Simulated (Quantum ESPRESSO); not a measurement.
**Fields calculation, with input and output: NiF (part 1 of 3)**

The run: fields calculation of NiF (F-43m, 2 atoms in the cell). Method and program: Kohn-Sham DFT of a periodic cell, PBE with D3M(BJ), DFT+U, PseudoDojo 0.4 SR PBE stringent, spin-polarised (Quantum ESPRESSO 7.5).

The structure was made by swapping elements on the sites of another compound; it need not be a known phase.

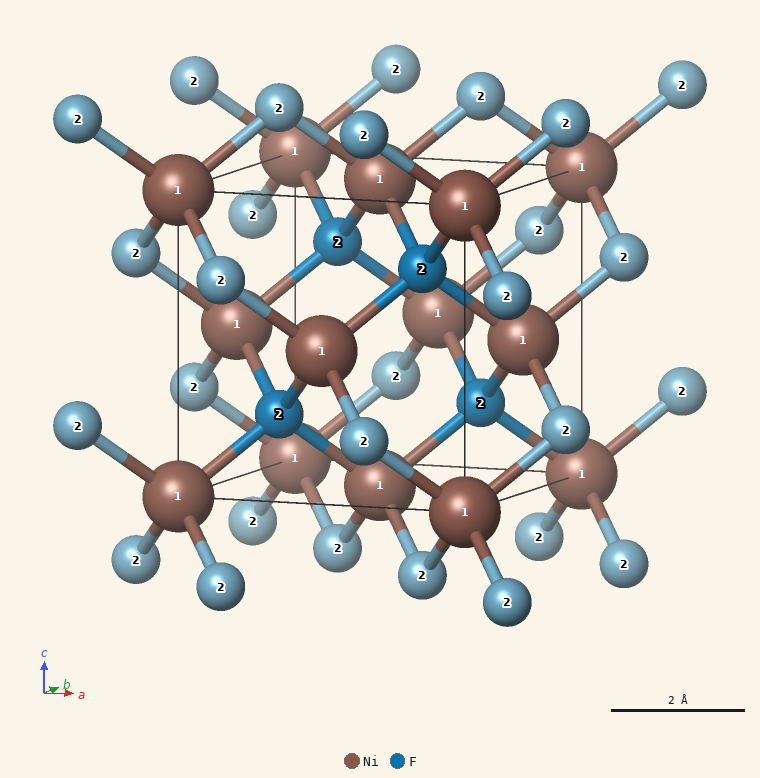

**Figure 1.** The structure as given in the input (ball-and-stick view of the cell 4 times as large as that of the calculation, set on its symmetry axes, seen slightly off an axis; neighbours outside the cell are drawn fainter; atoms are numbered from 1 in the order of the input). An atom can appear more than once, as a periodic image.

Key numbers

```csv
quantity,value
outcome,converged
space group (tolerance 0.01 Å),F-43m (216)
electrons treated,25
free energy,−5273.3587 eV
Fermi energy,9.772 eV
gap on the k-point mesh,none (metallic)
net moment of the cell,1.16 μB
integrated absolute moment,1.29 μB
pressure,2.54 GPa
largest force (length of the vector),under 0.001 eV/Å
hardware,"1 thread of Intel Xeon (Granite Rapids), 16 GiB of memory available, shared host"
wall time,84 s
peak memory,0.2 GiB
```

Input
```
&CONTROL
  calculation = 'scf'
  prefix = 'pwscf'
  outdir = './tmp'
  pseudo_dir = './pseudo'
  tprnfor = .true.
  tstress = .true.
  disk_io = 'low'
/
&SYSTEM
  ibrav = 0
  nat = 2
  ntyp = 2
  ecutwfc = 104
  nbnd = 22
  occupations = 'smearing'
  smearing = 'fd'
  degauss = 0.01469973
  nspin = 2
  starting_magnetization(1) = 0.0556
  starting_magnetization(2) = 0
  vdw_corr = 'grimme-d3'
  dftd3_version = 6
/
&ELECTRONS
  conv_thr = 4d-10
  electron_maxstep = 120
  mixing_beta = 0.3
/
ATOMIC_SPECIES
Ni    58.6934 Ni.upf
F     18.9984 F.upf
CELL_PARAMETERS angstrom
   0.0000000000    2.3348415800    2.3348415800
   2.3348415800    0.0000000000    2.3348415800
   2.3348415800    2.3348415800    0.0000000000
ATOMIC_POSITIONS crystal
Ni     0.0000000000    0.0000000000    0.0000000000
F      0.7500000000    0.7500000000    0.7500000000
K_POINTS automatic
10 10 10 0 0 0
HUBBARD {ortho-atomic}
U Ni-3d 3.0
```

File pp_density.in
```
&INPUTPP
  prefix = 'pwscf'
  outdir = './tmp'
  filplot = 'density.dat'
  plot_num = 0
/
&PLOT
  nfile = 1
  filepp(1) = 'density.dat'
  iflag = 3
  output_format = 6
  fileout = 'density.cube'
/
```

File pp_potential.in
```
&INPUTPP
  prefix = 'pwscf'
  outdir = './tmp'
  filplot = 'potential.dat'
  plot_num = 11
/
&PLOT
  nfile = 1
  filepp(1) = 'potential.dat'
  iflag = 3
  output_format = 6
  fileout = 'potential.cube'
/
```

File pp_spin.in
```
&INPUTPP
  prefix = 'pwscf'
  outdir = './tmp'
  filplot = 'spin.dat'
  plot_num = 6
/
&PLOT
  nfile = 1
  filepp(1) = 'spin.dat'
  iflag = 3
  output_format = 6
  fileout = 'spin.cube'
/
```

File pp_elf.in
```
&INPUTPP
  prefix = 'pwscf'
  outdir = './tmp'
  filplot = 'elf.dat'
  plot_num = 8
/
&PLOT
  nfile = 1
  filepp(1) = 'elf.dat'
  iflag = 3
  output_format = 6
  fileout = 'elf.cube'
/
```

Run as:
```bash
OMP_NUM_THREADS=1 pw.x -in pw.in > pw.out
OMP_NUM_THREADS=1 pp.x -in pp_density.in > pp_density.out
OMP_NUM_THREADS=1 pp.x -in pp_potential.in > pp_potential.out
OMP_NUM_THREADS=1 pp.x -in pp_spin.in > pp_spin.out
OMP_NUM_THREADS=1 pp.x -in pp_elf.in > pp_elf.out
```

What the program printed
```
This program is part of the open-source Quantum ESPRESSO suite
     for quantum simulation of materials; please cite
         "P. Giannozzi et al., J. Phys.:Condens. Matter 21 395502 (2009);
         "P. Giannozzi et al., J. Phys.:Condens. Matter 29 465901 (2017);
         "P. Giannozzi et al., J. Chem. Phys. 152 154105 (2020);
          URL
     in publications or presentations arising from this work. More details at

     Message from routine setup:
     using ibrav=0 with symmetry is DISCOURAGED, use correct ibrav instead

     G-vector sticks info
     --------------------
     sticks:   dense  smooth     PW     G-vecs:    dense   smooth      PW
     Sum        1123    1123    337                24693    24693    3943

     Using Slab Decomposition

     bravais-lattice index     =            0
     lattice parameter (alat)  =       6.2398  a.u.
     unit-cell volume          =     171.7904 (a.u.)^3
     number of atoms/cell      =            2
     number of atomic types    =            2
     number of electrons       =        25.00
     number of Kohn-Sham states=           22
     kinetic-energy cutoff     =     104.0000  Ry
     charge density cutoff     =     416.0000  Ry
     scf convergence threshold =      4.0E-10
     mixing beta               =       0.3000
     number of iterations used =            8  plain     mixing
     Exchange-correlation= PBE
                           (   1   4   3   4   0   0   0)
     Hubbard projectors: ortho-atomic
     Hubbard parameters of DFT+U (Dudarev formulation) in eV:
     U(Ni-3d) =  3.0000

     Internal variables: lda_plus_u =T, lda_plus_u_kind = 0

     Internal variables: orbital_resolved =F, hub_pot_fix =F, apply_U = F

     celldm(1)=   6.239809  celldm(2)=   0.000000  celldm(3)=   0.000000
     celldm(4)=   0.000000  celldm(5)=   0.000000  celldm(6)=   0.000000

     crystal axes: (cart. coord. in units of alat)
               a(1) = (   0.000000   0.707107   0.707107 )
               a(2) = (   0.707107   0.000000   0.707107 )
               a(3) = (   0.707107   0.707107   0.000000 )

     reciprocal axes: (cart. coord. in units 2 pi/alat)
               b(1) = ( -0.707107  0.707107  0.707107 )
               b(2) = (  0.707107 -0.707107  0.707107 )
               b(3) = (  0.707107  0.707107 -0.707107 )

     PseudoPot. # 1 for Ni read from file:
     Ni.upf
     Pseudo is Norm-conserving + core correction, Zval = 18.0
     Generated using ONCVPSP code by D. R. Hamann
     Using radial grid of 1372 points,  6 beta functions with:
                l(1) =   0
                l(2) =   0
                l(3) =   1
                l(4) =   1
                l(5) =   2
                l(6) =   2

     PseudoPot. # 2 for F  read from file:
     F.upf
     Pseudo is Norm-conserving + core correction, Zval =  7.0
     Generated using ONCVPSP code by D. R. Hamann
     Using radial grid of  832 points,  5 beta functions with:
                l(1) =   0
                l(2) =   0
                l(3) =   1
                l(4) =   1
                l(5) =   2

     atomic species   valence    mass     pseudopotential
     Ni               18.00    58.69340     Ni( 1.00)
     F                 7.00    18.99840     F ( 1.00)

     Starting magnetic structure
     atomic species   magnetization
     Ni              0.056
     F               0.000

     24 Sym. Ops. (no inversion) found

   Cartesian axes

     site n.     atom                  positions (alat units)
         1        Ni     tau(   1) = (   0.0000000   0.0000000   0.0000000  )
         2        F      tau(   2) = (   1.0606602   1.0606602   1.0606602  )

     --------------------------------------------
     DFT-D3 Dispersion Correction (3-body terms):
     --------------------------------------------
       Reference C6 values for interpolation:

         atom   Coordination number   C6
         F          0.000            19.38
         F          0.998            14.27
         Ni         0.000          1149.49
         Ni         1.794           356.66
         Ni         6.546           257.56
         Ni         6.292           283.75

       Values used:

         atom   Coordination number  R0_AB[au]  C6      C8
         Ni         3.569            3.162    356.66  29885.72
         F          3.094            2.173     14.27    244.15

         Molecular C6 ( Ry / a.u.^6 ) =       492.13

     number of k points=    47  Fermi-Dirac smearing, width (Ry)=  0.0147
                       cart. coord. in units 2pi/alat
        k(    1) = (   0.0000000   0.0000000   0.0000000), wk =   0.0010000
        k(    2) = (   0.0707107   0.0707107  -0.0707107), wk =   0.0080000
        k(    3) = (   0.1414214   0.1414214  -0.1414214), wk =   0.0080000
        k(    4) = (   0.2121320   0.2121320  -0.2121320), wk =   0.0080000
        k(    5) = (   0.2828427   0.2828427  -0.2828427), wk =   0.0080000
        k(    6) = (  -0.3535534  -0.3535534   0.3535534), wk =   0.0040000
        k(    7) = (   0.1414214  -0.0000000   0.0000000), wk =   0.0060000
        k(    8) = (   0.2121320   0.0707107  -0.0707107), wk =   0.0240000
        k(    9) = (   0.2828427   0.1414214  -0.1414214), wk =   0.0240000
        k(   10) = (   0.3535534   0.2121320  -0.2121320), wk =   0.0240000
        k(   11) = (  -0.2828427  -0.4242641   0.4242641), wk =   0.0240000
        k(   12) = (  -0.2121320  -0.3535534   0.3535534), wk =   0.0240000
        k(   13) = (  -0.1414214  -0.2828427   0.2828427), wk =   0.0240000
        k(   14) = (  -0.0707107  -0.2121320   0.2121320), wk =   0.0240000
        k(   15) = (   0.0000000  -0.1414214   0.1414214), wk =   0.0120000
        k(   16) = (   0.2828427  -0.0000000   0.0000000), wk =   0.0060000
        k(   17) = (   0.3535534   0.0707107  -0.0707107), wk =   0.0240000
        k(   18) = (   0.4242641   0.1414214  -0.1414214), wk =   0.0240000
        k(   19) = (  -0.2121320  -0.4949747   0.4949747), wk =   0.0240000
        k(   20) = (  -0.1414214  -0.4242641   0.4242641), wk =   0.0240000
        k(   21) = (  -0.0707107  -0.3535534   0.3535534), wk =   0.0240000
        k(   22) = (   0.0000000  -0.2828427   0.2828427), wk =   0.0120000
        k(   23) = (   0.4242641   0.0000000  -0.0000000), wk =   0.0060000
        k(   24) = (   0.4949747   0.0707107  -0.0707107), wk =   0.0240000
        k(   25) = (  -0.1414214  -0.5656854   0.5656854), wk =   0.0240000
        k(   26) = (  -0.0707107  -0.4949747   0.4949747), wk =   0.0240000
        k(   27) = (  -0.0000000  -0.4242641   0.4242641), wk =   0.0120000
        k(   28) = (   0.5656854  -0.0000000   0.0000000), wk =   0.0060000
        k(   29) = (  -0.0707107  -0.6363961   0.6363961), wk =   0.0240000
        k(   30) = (   0.0000000  -0.5656854   0.5656854), wk =   0.0120000
        k(   31) = (  -0.7071068   0.0000000   0.0000000), wk =   0.0030000
        k(   32) = (   0.2828427   0.1414214   0.0000000), wk =   0.0240000
        k(   33) = (   0.3535534   0.2121320  -0.0707107), wk =   0.0480000
        k(   34) = (  -0.2828427  -0.4242641   0.5656854), wk =   0.0480000
        k(   35) = (  -0.2121320  -0.3535534   0.4949747), wk =   0.0240000
        k(   36) = (   0.4242641   0.1414214  -0.0000000), wk =   0.0240000
        k(   37) = (  -0.2121320  -0.4949747   0.6363961), wk =   0.0480000
        k(   38) = (  -0.1414214  -0.4242641   0.5656854), wk =   0.0480000
        k(   39) = (  -0.0707107  -0.3535534   0.4949747), wk =   0.0480000
        k(   40) = (   0.0000000  -0.2828427   0.4242641), wk =   0.0240000
        k(   41) = (  -0.1414214  -0.5656854   0.7071068), wk =   0.0240000
        k(   42) = (  -0.0707107  -0.4949747   0.6363961), wk =   0.0480000
        k(   43) = (  -0.0000000  -0.4242641   0.5656854), wk =   0.0240000
        k(   44) = (  -0.7071068   0.1414214   0.0000000), wk =   0.0120000
        k(   45) = (  -0.1414214  -0.4242641   0.7071068), wk =   0.0240000
        k(   46) = (  -0.0707107  -0.3535534   0.6363961), wk =   0.0240000
        k(   47) = (  -0.7071068   0.2828427   0.0000000), wk =   0.0120000

     Dense  grid:    24693 G-vectors     FFT dimensions: (  45,  45,  45)

     Generating pointlists ...
     new r_m :   0.2526 (alat units)  1.5762 (a.u.) for type    1
     new r_m :   0.2526 (alat units)  1.5762 (a.u.) for type    2

     Initial potential from superposition of free atoms

     starting charge      24.9998, renormalised to      25.0000

     STARTING HUBBARD OCCUPATIONS:

     =================== HUBBARD OCCUPATIONS ===================
     ------------------------ ATOM    1 ------------------------
     Tr[ns(  1)] (up, down, total) =   5.00000  3.00000  8.00000
     Atomic magnetic moment for atom   1 =   2.00000
     SPIN  1
     eigenvalues:
       1.000  1.000  1.000  1.000  1.000
     eigenvectors (columns):
       1.000  0.000  0.000  0.000  0.000
       0.000  1.000  0.000  0.000  0.000
       0.000  0.000  1.000  0.000  0.000
       0.000  0.000  0.000  1.000  0.000
       0.000  0.000  0.000  0.000  1.000
     occupation matrix ns (before diag.):
       1.000  0.000  0.000  0.000  0.000
       0.000  1.000  0.000  0.000  0.000
       0.000  0.000  1.000  0.000  0.000
       0.000  0.000  0.000  1.000  0.000
       0.000  0.000  0.000  0.000  1.000
     SPIN  2
     eigenvalues:
       0.600  0.600  0.600  0.600  0.600
     eigenvectors (columns):
       1.000  0.000  0.000  0.000  0.000
       0.000  1.000  0.000  0.000  0.000
       0.000  0.000  1.000  0.000  0.000
       0.000  0.000  0.000  1.000  0.000
       0.000  0.000  0.000  0.000  1.000
     occupation matrix ns (before diag.):
       0.600  0.000  0.000  0.000  0.000
       0.000  0.600  0.000  0.000  0.000
       0.000  0.000  0.600  0.000  0.000
       0.000  0.000  0.000  0.600  0.000
       0.000  0.000  0.000  0.000  0.600

     Number of occupied Hubbard levels =    8.0000

     Atomic wfc used for Hubbard projectors are orthogonalized

     Starting wfcs are   14 randomized atomic wfcs +    8 random wfcs

     Self-consistent Calculation

     iteration #  1     ecut=   104.00 Ry     beta= 0.30
     Davidson diagonalization with overlap
     ethr =  1.00E-02,  avg # of iterations =  6.2

     =================== HUBBARD OCCUPATIONS ===================
     ------------------------ ATOM    1 ------------------------
     Tr[ns(  1)] (up, down, total) =   4.98699  4.07444  9.06144
     Atomic magnetic moment for atom   1 =   0.91255
     SPIN  1
     eigenvalues:
       0.996  0.996  0.996  1.000  1.000
     eigenvectors (columns):
      -0.000 -0.000 -0.000  0.352 -0.936
      -0.296  0.771 -0.564 -0.000  0.000
      -0.365  0.454  0.813 -0.000 -0.000
       0.000 -0.000  0.000 -0.936 -0.352
       0.883  0.447  0.147  0.000 -0.000
     occupation matrix ns (before diag.):
       1.000 -0.000  0.000  0.000  0.000
      -0.000  0.996 -0.000  0.000  0.000
       0.000 -0.000  0.996  0.000  0.000
       0.000  0.000  0.000  1.000 -0.000
       0.000  0.000  0.000 -0.000  0.996
     SPIN  2
     eigenvalues:
       0.741  0.741  0.741  0.926  0.926
     eigenvectors (columns):
      -0.000 -0.000 -0.000  0.509 -0.861
      -0.289  0.653 -0.700 -0.000  0.000
      -0.373  0.596  0.711 -0.000 -0.000
       0.000  0.000  0.000 -0.861 -0.509
       0.882  0.466  0.071  0.000 -0.000
     occupation matrix ns (before diag.):
       0.926 -0.000  0.000  0.000  0.000
      -0.000  0.741 -0.000  0.000  0.000
       0.000 -0.000  0.741  0.000  0.000
       0.000  0.000  0.000  0.926 -0.000
       0.000  0.000  0.000 -0.000  0.741

     Number of occupied Hubbard levels =    9.0614

     total energy              =    -387.51898488 Ry
     estimated scf accuracy    <       0.36727489 Ry

     total magnetization       =     1.00 Bohr mag/cell
     absolute magnetization    =     1.01 Bohr mag/cell

     iteration #  2     ecut=   104.00 Ry     beta= 0.30
     Davidson diagonalization with overlap
     ethr =  1.47E-03,  avg # of iterations =  2.0

     total energy              =    -387.57698016 Ry
     estimated scf accuracy    <       0.03143760 Ry

     total magnetization       =     1.13 Bohr mag/cell
     absolute magnetization    =     1.16 Bohr mag/cell

     iteration #  3     ecut=   104.00 Ry     beta= 0.30
     Davidson diagonalization with overlap
     ethr =  1.26E-04,  avg # of iterations =  2.5

     total energy              =    -387.58112568 Ry
     estimated scf accuracy    <       0.01145154 Ry

     total magnetization       =     1.12 Bohr mag/cell
     absolute magnetization    =     1.17 Bohr mag/cell

     iteration #  4     ecut=   104.00 Ry     beta= 0.30
     Davidson diagonalization with overlap
     ethr =  4.58E-05,  avg # of iterations =  1.5

     total energy              =    -387.58355773 Ry
     estimated scf accuracy    <       0.00488397 Ry

     total magnetization       =     1.14 Bohr mag/cell
     absolute magnetization    =     1.21 Bohr mag/cell

     iteration #  5     ecut=   104.00 Ry     beta= 0.30
     Davidson diagonalization with overlap
     ethr =  1.95E-05,  avg # of iterations =  2.5

     total energy              =    -387.58447959 Ry
     estimated scf accuracy    <       0.00051674 Ry

     total magnetization       =     1.15 Bohr mag/cell
     absolute magnetization    =     1.25 Bohr mag/cell

     iteration #  6     ecut=   104.00 Ry     beta= 0.30
     Davidson diagonalization with overlap
     ethr =  2.07E-06,  avg # of iterations =  3.5

     total energy              =    -387.58457770 Ry
     estimated scf accuracy    <       0.00154949 Ry

     total magnetization       =     1.18 Bohr mag/cell
     absolute magnetization    =     1.30 Bohr mag/cell

     iteration #  7     ecut=   104.00 Ry     beta= 0.30
     Davidson diagonalization with overlap
     ethr =  2.07E-06,  avg # of iterations =  1.9
```
